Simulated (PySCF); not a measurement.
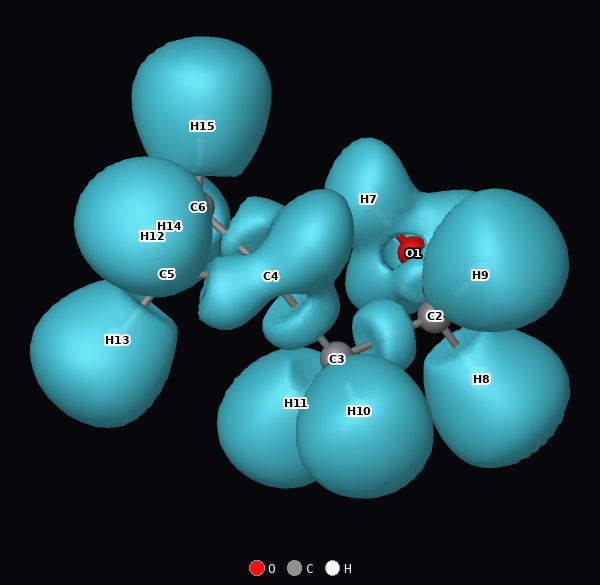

Figure. C5H9O (SMILES OCC[C]1CC1) (doublet). Isosurface of the electron localisation function at 0.75 (cyan), seen at a tilt. Only the valence region is drawn (cores and ρ < 0.01 e/Å³ removed).

Geometry: GFN2-xTB.

Method: UKS B3LYP, pcH-1 on C H O, non-relativistic, mean-field spin-orbit, GIAO (PySCF 2.14.0, density-fitted response routines).

Input file:

```
{"job": {"kind": "epr", "basis": "pcH-1"}, "charge": 0, "multiplicity": 2}
O     -1.626774    -0.957192     1.308750
C     -1.810814    -0.680338    -0.055777
C     -0.482928    -0.555068    -0.821293
C      0.348259     0.546166    -0.300312
C      1.731993     0.957233    -0.542805
C      1.237505     0.651970     0.863379
H     -1.047495    -0.276330     1.672224
H     -2.394341    -1.514032    -0.453490
H     -2.391674     0.244745    -0.185625
H     -0.694245    -0.398645    -1.881874
H      0.055082    -1.511114    -0.721242
H      1.941955     1.992790    -0.775948
H      2.416363     0.269629    -1.029199
H      1.578310    -0.251916     1.360379
H      1.134391     1.490090     1.540921
```

Launched as:

```sh
OMP_NUM_THREADS=1 python probes_run.py task.json out
```

What do the ELF domains correspond to?

At this value the surface marks out two regions between bonded C–C atoms (shared pairs), eight regions around hydrogen nuclei, one region on C in which the atom's valence shell and bonds are merged and one joined region spread over several atoms (H, O), in which their bonds and any lone pairs are merged.

Values along some short contacts:
C–O (1.40 Å): the ELF peaks at about 0.90 between the atoms (a shared but strongly polarised pair). C–C (1.46 Å): the ELF peaks at about 0.90 between the atoms: a shared electron pair.

The PySCF run behind this (15 atoms in its input) needed 78 s (wall time) on one thread of Intel Xeon at 2.5 GHz, with a peak memory of 0.96 GiB. The host was shared with other jobs, which can slow a run.
